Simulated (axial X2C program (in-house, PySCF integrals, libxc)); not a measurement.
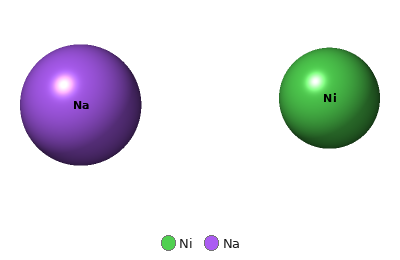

The molecule at the reference distance of 2.948 Å.

NiNa⁺: relativistic diatomic calculation

NiNa⁺, single determinant with Ω = 2 (not the lowest found). Computed at this level: PBE0, two-component X2C with atomic mean-field Coulomb and Gaunt terms, Ni dyall-cv3z, Na dyall-cv3z (cores contracted) (axial X2C program (in-house, PySCF integrals, libxc)).

### The input
```
{"zs": [28, 11], "q": 1, "bas": ["dyall-cv3z", "dyall-cv3z"], "levels": ["PBE0", "HF", "LDA"], "cc": true, "r0": 2.65, "thr": -1.0, "nmax": 90, "npts": 10, "nst": 2, "ntry": 6}
```

The line is the task of a batch: nuclear charges, charge, bases, the levels to run, a first guess of the distance and further settings. This report covers PBE0 with spin-orbit coupling. The log is that of the reference distance 2.948 Å, started from orbitals converged before.

Hardware: 1 thread of Arm Neoverse V2, 24 GiB of memory available, shared host.

Launched within a batch (the task file carries these settings):
```bash
python <driver script> task.json out
```

### Log
```
two-component X2C + atomic mean field  PBE0
basis functions 177  fitting functions 922  grid points 5087
iter        total energy     max residual
   1      -1682.142040278     6.07e-05
   2      -1682.142040317     5.04e-05
   3      -1682.142040332     5.44e-05
   4      -1682.142040356     1.19e-05
   5      -1682.142040359     7.32e-06
converged
one-electron -2443.31268266  Coulomb 784.28878404  exact exchange -19.07583035  xc functional -58.86476256  nuclear repulsion 55.28717129  atomic mean-field constant -0.46472013
```

### The points of the curve

| R (Å) | E (hartree) | dipole (D; origin at the first atom, positive when the second is positive) | highest filled (eV) | lowest empty (eV) |
| --- | --- | --- | --- | --- |
| 2.565 | −1682.135865 | 8.91 | −11.09 | −8.13 |
| 2.683 | −1682.139002 | 9.38 | −10.96 | −8.03 |
| 2.771 | −1682.140531 | 9.75 | −10.86 | −7.94 |
| 2.860 | −1682.141506 | 10.13 | −10.75 | −7.86 |
| 2.948 | −1682.142040 | 10.52 | −10.65 | −7.78 |
| 3.051 | −1682.142253 | 10.99 | −10.52 | −7.68 |
| 3.154 | −1682.142104 | 11.46 | −10.40 | −7.59 |
| 3.287 | −1682.141562 | 12.09 | −10.24 | −7.47 |
| 3.449 | −1682.140521 | 12.88 | −10.05 | −7.32 |

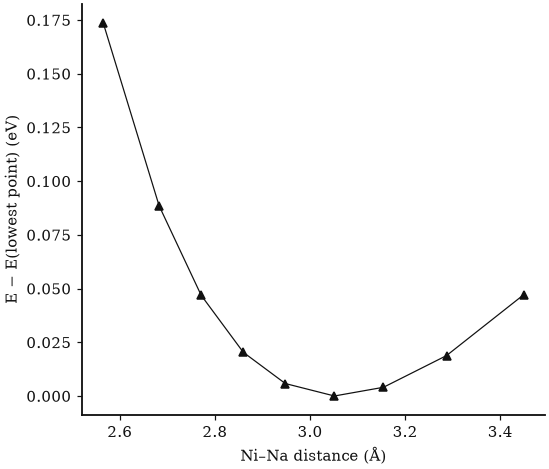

Energy at 9 bond lengths, for one set of occupations held fixed; the line joins the points. A polynomial of degree 6 through 8 points gives rₑ = 3.055 Å, ωₑ = 120.4 cm⁻¹, ωₑxₑ = 1.3 cm⁻¹ and Bₑ = 0.1097 cm⁻¹. The minimum lies 0.46 eV below Ni + Na⁺, each computed as one determinant at the same level.

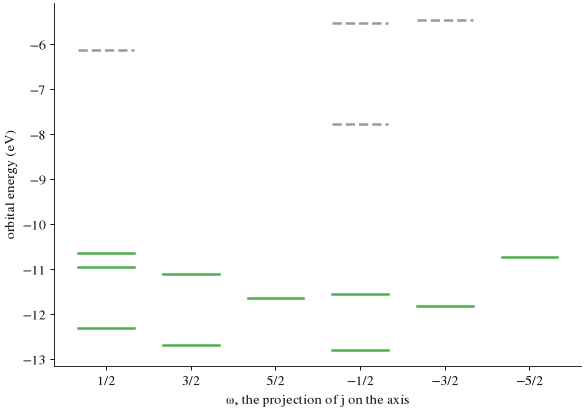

Orbital energies near the frontier at 2.95 Å, filled (solid) and empty (dashed). The highest filled spinor (1/2; 61 % Ni s, 18 % Na s) lies at −10.65 eV, the lowest empty one (−1/2; 57 % Ni s, 25 % Na s) at −7.78 eV.

### Summary

```tsv
quantity	value
outcome	converged
bond length rₑ	3.055 Å
ωₑ	120.4 cm⁻¹
energy at the minimum	−1682.14225 hartree
depth below the fragments	0.46 eV
wall time	4.3 s
peak memory	0.62 GiB
```

### Remarks

Limits: 9 of the 10 points asked for were kept.
